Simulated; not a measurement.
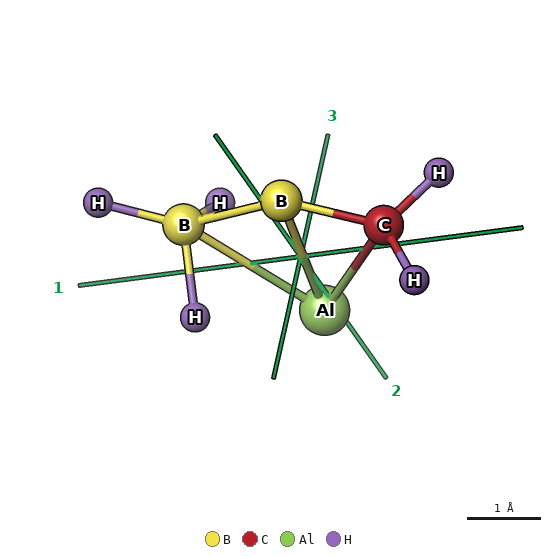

The three principal axes of inertia are drawn and numbered. Distant atoms are faded towards the background colour. The computed structure is the end point of a PBE-D4/def2-SVP optimisation. No frequency run is at hand to confirm it as a minimum. Masses are those of the most abundant isotopes; constants are for the rigid equilibrium geometry.

> Which line is the a axis (least moment of inertia), which b and which c?

a is line 2, b is line 1, c is line 3; the moments are 69.5, 76.8, 139 u Å².

> Classify the rotor and give the rotational constants (GHz).

An asymmetric top (Cs): A = 7.28, B = 6.58, C = 3.64 GHz. Ray's parameter κ is 0.62, nearer the oblate limit.

Run time: the calculation behind this (9 atoms in its input) took 73 s (wall time) on 2 threads of Intel Xeon Platinum 8259CL. The host was shared with other jobs. The program was a development build.
